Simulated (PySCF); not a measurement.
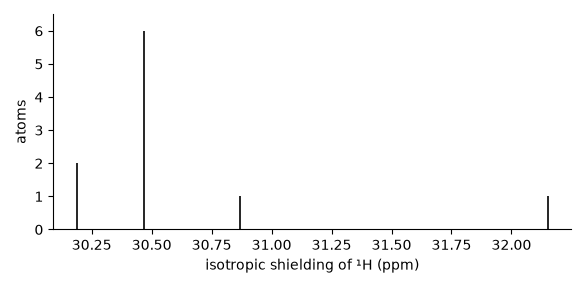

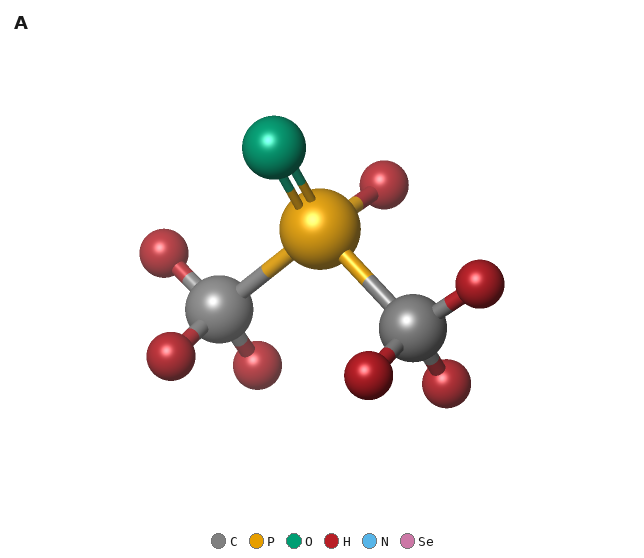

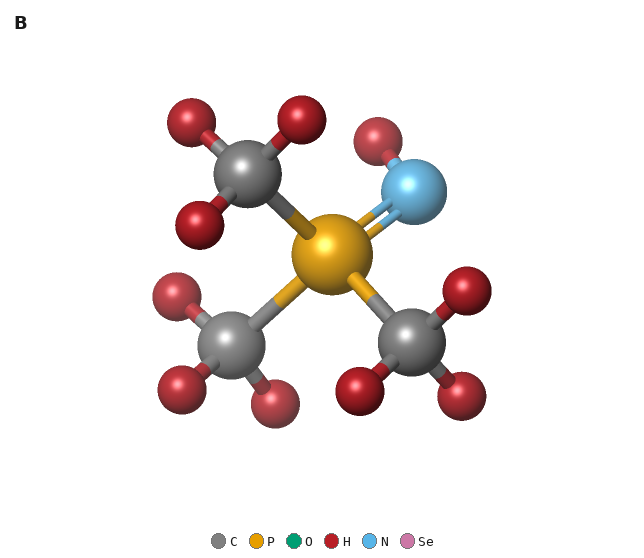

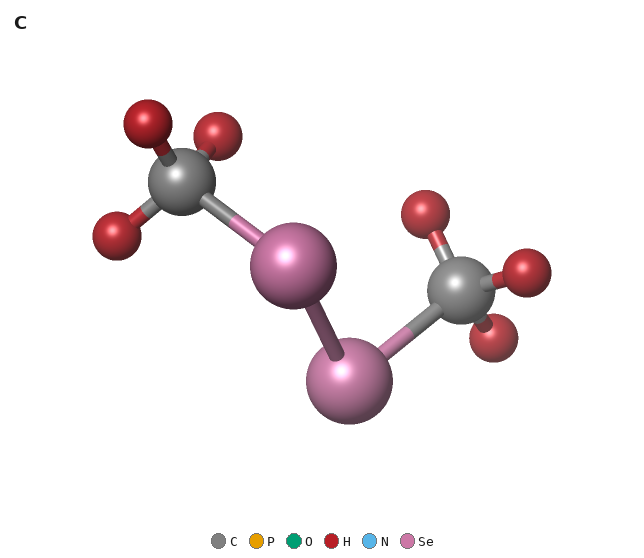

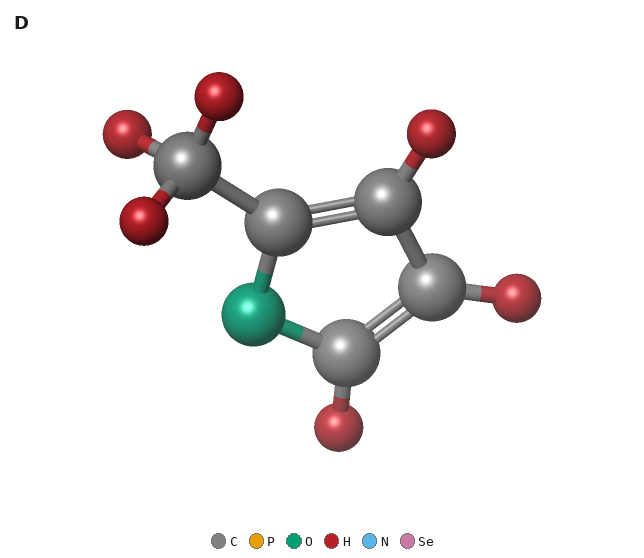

The sticks are computed shieldings of one of the molecules, for one fixed geometry (PBE0-D3(BJ)/def2-SVP) without averaging over rotations. Low shielding means a high chemical shift. Method: GIAO WP04/pcSseg-2 NMR shielding, non-relativistic, gas phase (PySCF 2.14.0).

**Match the spectrum to a structure.**

B, `CP(C)(C)=N`. Its 10 H atoms give lines at 30.19 (2 atoms), 30.47 (6 atoms), 30.87, 32.15 ppm.

Timing: 4 timed runs behind this (WP04/pcSseg-2 NMR shielding; inputs of 10 to 15 atoms) took 28 to 67 s of wall time each, on one thread of various Arm Neoverse and Intel Xeon processors. The hosts were shared with other jobs.
